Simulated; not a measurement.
## Geometry relaxation of WH6O4 (part 1 of 2)

The run: geometry relaxation of WH6O4. Method and program: RHF/def2-SVP.

The run did not end well. The input holds or restrains some coordinates. It belongs to a series of runs on one base structure; here: pulled along the bonds that form and break, towards end B.

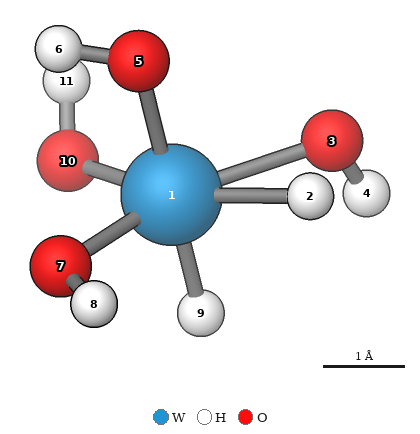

The starting structure (ball-and-stick view, seen at a tilt; atoms are numbered from 1 in the order of the input). Sticks mark near contacts. Bond lengths as drawn: H–O 1.01 Å, H–W 1.72 to 1.92 Å and O–W 1.94 to 2.14 Å.

**Input file**
```yaml
crystal:
  periodic: [false, false, false]
  atoms:
    - { symbol: W, position_ang: [0.0, 0.0, 0.0] }
    - { symbol: H, position_ang: [0.7888, 0.0, 1.7505] }
    - { symbol: O, position_ang: [1.9156, 0.0, 0.9539] }
    - { symbol: H, position_ang: [2.2528, -0.9519, 0.9343] }
    - { symbol: O, position_ang: [0.0, 1.94, 0.0] }
    - { symbol: H, position_ang: [-0.6343, 2.2771, -0.71] }
    - { symbol: O, position_ang: [-1.94, 0.0, 0.0] }
    - { symbol: H, position_ang: [-2.2771, -0.1263, 0.9437] }
    - { symbol: H, position_ang: [0.0, -1.72, 0.0] }
    - { symbol: O, position_ang: [0.0, 0.0, -1.94] }
    - { symbol: H, position_ang: [0.5278, 0.7924, -2.2771] }
basis:
  gaussian: { orbitals: def2-SVP }
hamiltonian:
  xc: hf
relax:
  f_tol: 0.15
  max_steps: 25
  restrain:
    - { distance: [1, 2], at: 1.01, k: 30.0 }
    - { distance: [0, 1], at: 2.92, k: 30.0 }
    - { distance: [0, 2], at: 3.14, k: 30.0 }
```

Run on 2 threads of Arm Neoverse V2, 24 GiB of memory available, shared host.

Command:
```bash
dft run input.yaml --threads 2 --pin off --max-ram 3072MiB --backend cpu --events-out ev --progress --plain --runs-dir out
```

**What the program printed**
```
The last accepted step is kept in [file] (removed where the run ends without a failure and the disk answers)
Engine: dft, aarch64-unknown-linux-gnu
Functional definition: HF
  exchange = exact_x
  correlation = 0
1244 factors; integrals over basis functions are off by at most 2.5e-4 eV
mean field evaluation 1: about -10025.1006 eV, gradient 7.7e1 eV
mean field evaluation 2: about -10025.3005 eV, gradient 7.7e1 eV
mean field evaluation 4: about -10037.6153 eV, gradient 8.6e0 eV
mean field evaluation 8: about -10038.0092 eV, gradient 1.3e0 eV
mean field evaluation 16: about -10038.1963 eV, gradient 4.3e-1 eV
mean field evaluation 32: about -10037.8288 eV, gradient 1.1e1 eV
mean field evaluation 64: about -10037.7784 eV, gradient 1.9e0 eV
mean field evaluation 96: about -10038.0236 eV, gradient 3.4e-1 eV
mean field evaluation 128: about -10035.8907 eV, gradient 1.2e1 eV
mean field evaluation 160: about -10022.4108 eV, gradient 8.3e0 eV
mean field evaluation 192: about -10036.4694 eV, gradient 7.0e-1 eV
mean field evaluation 224: about -10034.6164 eV, gradient 2.0e1 eV
mean field -10038.33000004 eV, -368.9018232770 hartree, gradient 2.8e-5 eV, S^2 0.000000; 2 other end points of the search recorded, 0 dependent functions left out
the calculation of the forces begins
reference -10038.33000004 eV, -368.9018232770 hartree; 26, 26 occupied and 92, 92 virtual orbitals, 1244 factors
relax step   1: F+E_penalty+E_count = -10038.33000004 eV  Δ(F+E_penalty+E_count) = +0.000e0 eV  max|allowed force component| = 4.042e0 eV/Å  E_restraint = 32.05352235 eV  max|allowed force component, restraints' pulls added| = 4.216e1 eV/Å  Δτ_max = 0.0000 Å  (336 SCF iters, accepted)
  distance H 1 - O 2 = 1.3799 Å
  distance W 0 - H 1 = 1.9200 Å
  distance W 0 - O 2 = 2.1400 Å
these checks for a lower state are left out or cut short: starts, cluster_reference, orbital_swaps, neighbouring_geometries, increment
1244 factors; integrals over basis functions are off by at most 2.8e-4 eV
mean field -10039.01876073 eV, -368.9271347654 hartree, gradient 2.1e-5 eV, S^2 0.000000; 0 other end points of the search recorded, 0 dependent functions left out
[... from here on the field's lines of each further geometry are left out, up to the last ...]
relax step   2: F+E_penalty+E_count = -10039.01876073 eV  Δ(F+E_penalty+E_count) = -6.888e-1 eV  max|allowed force component| = 6.388e0 eV/Å  E_restraint = 17.25709711 eV  max|allowed force component, restraints' pulls added| = 2.918e1 eV/Å  Δτ_max = 0.1939 Å  (124 SCF iters, accepted)
relax step   3: F+E_penalty+E_count = -10039.92808595 eV  Δ(F+E_penalty+E_count) = -9.093e-1 eV  max|allowed force component| = 6.192e0 eV/Å  E_restraint = 6.32000024 eV  max|allowed force component, restraints' pulls added| = 1.616e1 eV/Å  Δτ_max = 0.1948 Å  (100 SCF iters, accepted)
relax step   4: F+E_penalty+E_count = -10041.94721393 eV  Δ(F+E_penalty+E_count) = -2.019e0 eV  max|allowed force component| = 3.220e0 eV/Å  E_restraint = 0.78189376 eV  max|allowed force component, restraints' pulls added| = 6.228e0 eV/Å  Δτ_max = 0.1947 Å  (89 SCF iters, accepted)
relax step   5: F+E_penalty+E_count = -10042.94967543 eV  Δ(F+E_penalty+E_count) = -1.002e0 eV  max|allowed force component| = 3.792e0 eV/Å  E_restraint = 0.12817458 eV  max|allowed force component, restraints' pulls added| = 3.438e0 eV/Å  Δτ_max = 0.1937 Å  (84 SCF iters, accepted)
relax step   6: F+E_penalty+E_count = -10043.51638855 eV  Δ(F+E_penalty+E_count) = -5.667e-1 eV  max|allowed force component| = 1.241e0 eV/Å  E_restraint = 0.08185694 eV  max|allowed force component, restraints' pulls added| = 2.006e0 eV/Å  Δτ_max = 0.1946 Å  (87 SCF iters, accepted)
relax step   7: F+E_penalty+E_count = -10043.72860332 eV  Δ(F+E_penalty+E_count) = -2.122e-1 eV  max|allowed force component| = 1.342e0 eV/Å  E_restraint = 0.05132486 eV  max|allowed force component, restraints' pulls added| = 1.567e0 eV/Å  Δτ_max = 0.1953 Å  (63 SCF iters, accepted)
relax step   8: F+E_penalty+E_count = -10043.92044051 eV  Δ(F+E_penalty+E_count) = -1.918e-1 eV  max|allowed force component| = 1.149e0 eV/Å  E_restraint = 0.04774220 eV  max|allowed force component, restraints' pulls added| = 1.136e0 eV/Å  Δτ_max = 0.1999 Å  (70 SCF iters, accepted)
relax step   9: F+E_penalty+E_count = -10044.04993101 eV  Δ(F+E_penalty+E_count) = -1.295e-1 eV  max|allowed force component| = 1.212e0 eV/Å  E_restraint = 0.04026767 eV  max|allowed force component, restraints' pulls added| = 1.057e0 eV/Å  Δτ_max = 0.1918 Å  (66 SCF iters, accepted)
relax step  10: F+E_penalty+E_count = -10044.19643188 eV  Δ(F+E_penalty+E_count) = -1.465e-1 eV  max|allowed force component| = 1.002e0 eV/Å  E_restraint = 0.03661317 eV  max|allowed force component, restraints' pulls added| = 8.376e-1 eV/Å  Δτ_max = 0.2000 Å  (64 SCF iters, accepted)
relax step  11: F+E_penalty+E_count = -10044.28788235 eV  Δ(F+E_penalty+E_count) = -9.145e-2 eV  max|allowed force component| = 1.176e0 eV/Å  E_restraint = 0.01626560 eV  max|allowed force component, restraints' pulls added| = 5.772e-1 eV/Å  Δτ_max = 0.1950 Å  (67 SCF iters, accepted)
relax step  12: F+E_penalty+E_count = -10044.37292090 eV  Δ(F+E_penalty+E_count) = -8.504e-2 eV  max|allowed force component| = 1.144e0 eV/Å  E_restraint = 0.01320087 eV  max|allowed force component, restraints' pulls added| = 7.355e-1 eV/Å  Δτ_max = 0.1951 Å  (67 SCF iters, accepted)
relax step  13: F+E_penalty+E_count = -10044.45265797 eV  Δ(F+E_penalty+E_count) = -7.974e-2 eV  max|allowed force component| = 9.281e-1 eV/Å  E_restraint = 0.01594241 eV  max|allowed force component, restraints' pulls added| = 4.326e-1 eV/Å  Δτ_max = 0.1953 Å  (63 SCF iters, accepted)
relax step  14: F+E_penalty+E_count = -10044.49250546 eV  Δ(F+E_penalty+E_count) = -3.985e-2 eV  max|allowed force component| = 8.176e-1 eV/Å  E_restraint = 0.02014549 eV  max|allowed force component, restraints' pulls added| = 4.736e-1 eV/Å  Δτ_max = 0.1921 Å  (61 SCF iters, accepted)
relax step  15: F+E_penalty+E_count = -10044.50694055 eV  Δ(F+E_penalty+E_count) = -1.444e-2 eV  max|allowed force component| = 1.017e0 eV/Å  E_restraint = 0.01850862 eV  max|allowed force component, restraints' pulls added| = 5.231e-1 eV/Å  Δτ_max = 0.1333 Å  (65 SCF iters, accepted)
relax step  16: F+E_penalty+E_count = -10044.51757320 eV  Δ(F+E_penalty+E_count) = -1.063e-2 eV  max|allowed force component| = 9.659e-1 eV/Å  E_restraint = 0.02025450 eV  max|allowed force component, restraints' pulls added| = 4.620e-1 eV/Å  Δτ_max = 0.0540 Å  (60 SCF iters, accepted)
relax step  17: F+E_penalty+E_count = -10044.52583276 eV  Δ(F+E_penalty+E_count) = -8.260e-3 eV  max|allowed force component| = 8.912e-1 eV/Å  E_restraint = 0.01952000 eV  max|allowed force component, restraints' pulls added| = 3.106e-1 eV/Å  Δτ_max = 0.0310 Å  (62 SCF iters, accepted)
relax step  18: F+E_penalty+E_count = -10044.54482725 eV  Δ(F+E_penalty+E_count) = -1.899e-2 eV  max|allowed force component| = 7.241e-1 eV/Å  E_restraint = 0.01983901 eV  max|allowed force component, restraints' pulls added| = 3.317e-1 eV/Å  Δτ_max = 0.1275 Å  (61 SCF iters, accepted)
relax step  19: F+E_penalty+E_count = -10044.57606772 eV  Δ(F+E_penalty+E_count) = -3.124e-2 eV  max|allowed force component| = 7.572e-1 eV/Å  E_restraint = 0.02027511 eV  max|allowed force component, restraints' pulls added| = 4.455e-1 eV/Å  Δτ_max = 0.1996 Å  (59 SCF iters, accepted)
relax step  20: F+E_penalty+E_count = -10044.55319718 eV  Δ(F+E_penalty+E_count) = +2.287e-2 eV  max|allowed force component| = 1.493e0 eV/Å  E_restraint = 0.01998811 eV  max|allowed force component, restraints' pulls added| = 1.493e0 eV/Å  Δτ_max = 0.1753 Å  (72 SCF iters, rejected (line search))
relax step  21: F+E_penalty+E_count = -10044.59619432 eV  Δ(F+E_penalty+E_count) = -2.013e-2 eV  max|allowed force component| = 7.598e-1 eV/Å  E_restraint = 0.02025431 eV  max|allowed force component, restraints' pulls added| = 4.165e-1 eV/Å  Δτ_max = 0.0874 Å  (61 SCF iters, accepted)
relax step  22: F+E_penalty+E_count = -10044.60312638 eV  Δ(F+E_penalty+E_count) = -6.932e-3 eV  max|allowed force component| = 1.158e0 eV/Å  E_restraint = 0.01830737 eV  max|allowed force component, restraints' pulls added| = 6.531e-1 eV/Å  Δτ_max = 0.0976 Å  (61 SCF iters, accepted)
relax step  23: F+E_penalty+E_count = -10044.61463360 eV  Δ(F+E_penalty+E_count) = -1.151e-2 eV  max|allowed force component| = 9.038e-1 eV/Å  E_restraint = 0.01942218 eV  max|allowed force component, restraints' pulls added| = 3.608e-1 eV/Å  Δτ_max = 0.0334 Å  (64 SCF iters, accepted)
the calculation of the forces begins
reference -10044.61608326 eV, -369.1328325744 hartree; 26, 26 occupied and 92, 92 virtual orbitals, 1244 factors
relax step  24: F+E_penalty+E_count = -10044.61608326 eV  Δ(F+E_penalty+E_count) = -1.450e-3 eV  max|allowed force component| = 9.513e-1 eV/Å  E_restraint = 0.01922067 eV  max|allowed force component, restraints' pulls added| = 3.667e-1 eV/Å  Δτ_max = 0.0999 Å  (62 SCF iters, accepted)
  distance H 1 - O 2 = 0.9745 Å
  distance W 0 - H 1 = 2.9186 Å
  distance W 0 - O 2 = 3.1446 Å
these checks for a lower state are left out or cut short: starts, cluster_reference, orbital_swaps, neighbouring_geometries, increment
1244 factors; integrals over basis functions are off by at most 5.3e-4 eV
mean field -10044.62258450 eV, -369.1330714906 hartree, gradient 1.3e-5 eV, S^2 0.000000; 0 other end points of the search recorded, 0 dependent functions left out
the calculation of the forces begins
reference -10044.62258450 eV, -369.1330714906 hartree; 26, 26 occupied and 92, 92 virtual orbitals, 1244 factors
relax step  25: F+E_penalty+E_count = -10044.62258450 eV  Δ(F+E_penalty+E_count) = -6.501e-3 eV  max|allowed force component| = 9.227e-1 eV/Å  E_restraint = 0.01899138 eV  max|allowed force component, restraints' pulls added| = 3.405e-1 eV/Å  Δτ_max = 0.0535 Å  (61 SCF iters, accepted)
  distance H 1 - O 2 = 0.9745 Å
  distance W 0 - H 1 = 2.9202 Å
  distance W 0 - O 2 = 3.1420 Å
```

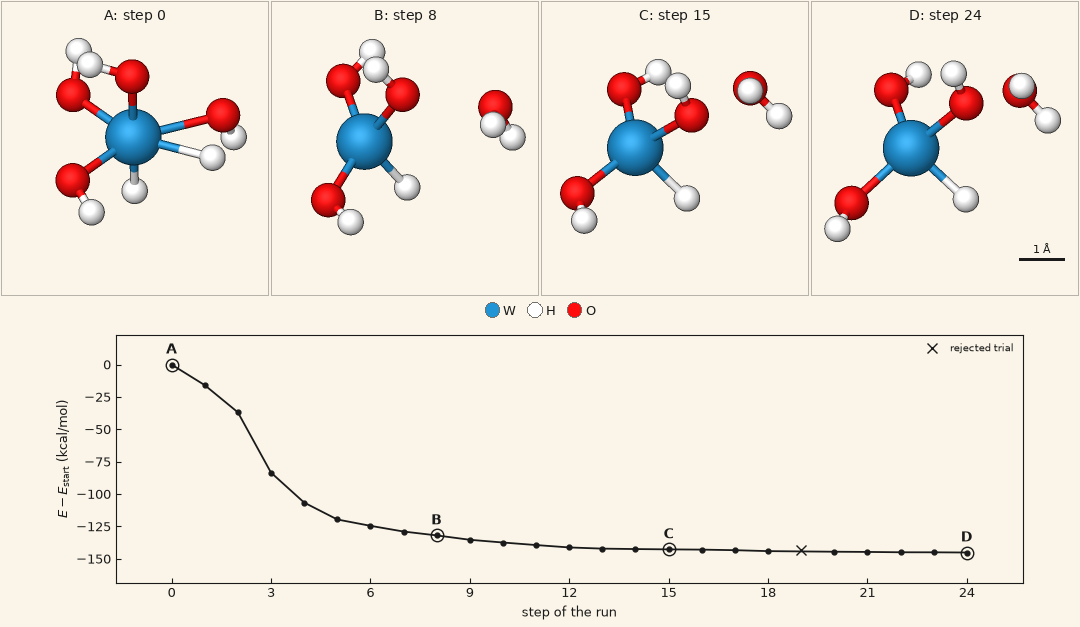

Frames of the restrained relaxation (ball-and-stick view, seen at a tilt) above the curves, on which the letters mark them (the first geometry is step 0 here and step 1 in the log).

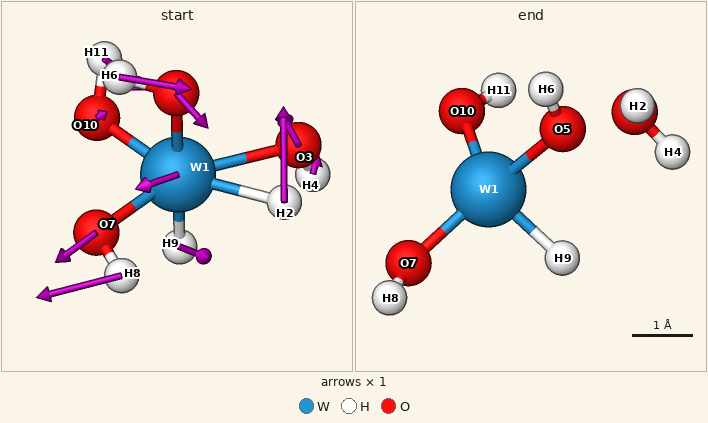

Before (left) and after (right) the restrained relaxation, at one scale (ball-and-stick view, seen at a tilt). The pink arrows give the displacements, at true length. The relaxation stopped without meeting its thresholds, so the last structure isn't shown to be converged. H2 moves most after the best rigid fit: 1.74 Å. By element the largest moves are H 1.74 Å, O 0.92 Å, W 0.85 Å. Among the contacts that change: W1–O3 2.140 → 3.142 Å, W1–H2 1.920 → 2.920 Å, H2–O3 1.380 → 0.974 Å, W1–O7 1.940 → 1.859 Å. New bonds form: H2–O3 (1.38 → 0.97 Å). Bonds break: W1–H2 (1.92 → 2.92 Å), W1–O3 (2.14 → 3.14 Å). Among the angles that change: O5–W1–H9 180.0° → 85.3°, O5–W1–O7 90.0° → 136.6°, H9–W1–O10 90.0° → 128.0°. After 24 geometry steps the energy has fallen by 145.1 kcal/mol. Largest force component: 4 eV/Å at the start, 0.92 eV/Å at the end. The line search rejected the trial step at point 19 (counted from 0) and went back. (Atoms are counted from 1 in the order of the input.)

```
Unfinished report: {"positions_ang":[[-0.8181447359068118,0.0971238365430505,-0.23069920145457584],[1.90680341347933,0.6577078202962836,0.656936332049931],[2.2938485541561295,-0.08682712945761815,0.1614928276528668],[2.490041181875761,-0.7487386325987798,0.8161783677730172],[0.05937154083014108,1.5188420565409042,0.7635806605286336],[-0.08648915955990144,2.432818644240615,0.5690420391273434],[-2.557021899537492,-0.5183170731828065,-0.4580590252932313],[-3.415918905003762,-0.45615786487716103,-0.060395685616157636],[-0.5007265490659556,-0.8635629506715593,1.1377069679607965],[0.16879128241138022,0.19959417482680503,-1.8220708315171508],[1.0930452763211818,-0.02118288165973432,-1.8784124512114724]],"unchecked":["starts","cluster_reference","orbital_swaps","neighbouring_geometries","increment"],"mean_field":{"relativity":"none","state":{"energy":{"ev":-10044.622584497813,"hartree":-369.13307149057044},"converged":true,"gradient_ev":0.000012672922999703188,"stability":{"kind":"minimum","curvature_ev":5.820568720584859},"curvature_floor_ev":0.00030000000000000003,"spin_squared":2.842170943040401e-14},"others":[],"fillings":{"estimated":0,"unestimated":0,"tried":0,"untried":0,"excluded_magnetic_sites":0},"n_dropped_functions":0,"n_trapped_functions":0,"passes":{"evaluations":5,"products":56},"factors":{"origin":"Cholesky decomposition","count":1244,"bound_ev":0.0005297314082661535},"gradient_stop_ev":0.00009,"reference_kind":"stationary","symmetry":{"irreps":["A"],"axes":[[0.999822915473894,-0.01318318543776698,0.013429121899668491],[0.012717294048627764,0.9993338748159946,0.03420638942260255],[-0.013871125598286686,-0.0340295499083289,0.9993245626960607]],"occupied":[{"A":26},{"A":26}]},"held":{"pivots":1244,"left_out":0,"joined":0},"density_repulsion":{"missed_ev":0.000023063183767503272,"excess_ev":5.621616537406521e-7,"most_excess_ev":0.0001404,"are_drawn_again":false,"n_first_factors":1244,"energy_change_ev":0.0,"n_dropped_ends":0}},"factors":{"origin":"Cholesky decomposition","count":1244,"bound_ev":0.0005297314082661535},"n_frozen":0,"n_occupied":[26,26],"n_virtual":[92,92],"reference":{"ev":-10044.622584497813,"hartree":-369.13307149057044},"total":{"ev":-10044.622584497813,"hartree":-369.13307149057044},"forces_ev_per_angstrom":[[-0.11291652104666788,-0.014061833623515974,-0.03636541708609057],[0.5208129384383753,-0.9226947700716629,-0.6274003605892629],[-0.4023016546560479,0.695024796370767,0.8898754849603235],[-0.06473016420167395,0.23008379065514986,-0.2463664249624509],[-0.037170194199050106,0.011025784629999267,-0.05903586979882743],[0.01885307083072703,-0.03795519489004376,0.03384715320096368],[-0.150519482837079,0.0843134117120195,0.19485531746312362],[0.22931632522534898,-0.049085289927404935,-0.16174821866514558],[0.001056953640877384,0.0010610036896032894,0.014669113699895426],[0.12716326999233812,-0.030003687945530256,-0.001678823700135475],[-0.1295645411856652,0.03229198939868536,-0.0006519545196770403]],"charge_distribution":{"dipole_moment_e_ang":[-0.3129782576499767,0.22072251992714184,0.2836901358469274],"mulliken_charges_e":[1.3872025477862522,0.2277342715832109,-0.3757162174807558,0.19143851871579332,-0.6627489045519006,0.22351549271426152,-0.6002389635393541,0.24283547843011322,-0.29503548746145625,-0.5971245765826243,0.2581378403864508],"lowdin_charges_e":[-0.01039505368245841,-0.0245280815066673,0.13354742592224866,-0.01794901697256135,-0.008421477844592573,-0.025605494658908157,0.06857037220576867,0.00824445972945298,-0.14804806971697348,0.04234202752634886,-0.017757091001652014]},"n_threads":2,"memory_gib":2.556818182580173,"seconds":{"hamiltonian":1.5795760460000001,"orbitals":0.0,"second_order":0.0,"solver_start":0.0,"cycles":0.0,"cycle":0.0,"perturbative":0.0,"full_ci_increment":0.0,"forces":0.0}}
this run last wrote the structure of step 25 to [file]
Error: geometry relaxation did not converge after 25 steps: max|allowed force component| = 9.23e-1 eV/Å without the restraints, 3.41e-1 eV/Å with the forces of `relax.restrain` added, the figure compared with `relax.f_tol` (threshold 1.5e-1). Raise `relax.max_steps` over both its present limit and 25, loosen `relax.f_tol`, or start from a geometry closer to equilibrium; or lower a very stiff `relax.restrain[].k`, which can take fewer steps but ends farther from `at`. Where this run's directory can be resumed (`checkpoint.write`), a resume goes on for up to `relax.max_steps` more
```

**Trajectory as extended XYZ (Å, eV, eV/Å), 25 frames, from step=1 to step=25**
```
11
Properties=species:S:1:pos:R:3:forces:R:3 step=1 energy=-10038.33000
W     0.0000    0.0000    0.0000   -0.4527   4.0425  -1.4392
H     0.7888    0.0000    1.7505    1.6622  -2.3083   0.1256
O     1.9156    0.0000    0.9539   -2.6130  -1.3994  -0.4228
H     2.2528   -0.9519    0.9343   -1.1754   2.3896   0.7461
O     0.0000    1.9400    0.0000   -1.4489   0.7239  -1.8522
H    -0.6343    2.2771   -0.7100    1.8304  -0.4619   2.2737
O    -1.9400    0.0000    0.0000    1.1775  -0.4880   3.8347
H    -2.2771   -0.1263    0.9437    0.5149   0.4217  -2.9569
H     0.0000   -1.7200    0.0000    0.6909  -0.8462  -0.1475
O     0.0000    0.0000   -1.9400    1.4231   0.2258  -1.2727
H     0.5278    0.7924   -2.2771   -1.6089  -2.2997   1.1112
11
Properties=species:S:1:pos:R:3:forces:R:3 step=2 energy=-10039.01876
W    -0.1304    0.0192   -0.1422   -0.0451  -1.1649   2.6553
H     0.8888   -0.0133    1.8287    6.3880  -0.5256  -2.9687
O     1.9576   -0.0015    1.0314   -5.9347  -1.4534   2.8656
H     2.2489   -0.9449    0.9388   -0.8267   1.5579   0.7400
O    -0.0064    1.9427   -0.0083   -1.4164   2.5460  -2.0345
H    -0.6277    2.2784   -0.7013    1.6738   0.1999   1.3651
O    -1.9499   -0.0013    0.0116   -1.7244  -0.3069   3.0481
H    -2.2755   -0.1249    0.9345    0.0839   0.3727  -1.9468
H     0.0031   -1.7238   -0.0018    0.7225  -1.1658  -0.5084
O     0.0033   -0.0032   -1.9633    2.6093   1.1820  -3.4507
H     0.5218    0.7840   -2.2727   -1.5303  -1.2420   0.2349
```

Timing: the run behind this (11 atoms in its input) lasted 49 s of wall time on 2 threads of Arm Neoverse V2. The machine was shared, so the time is rough. The program was a development build.
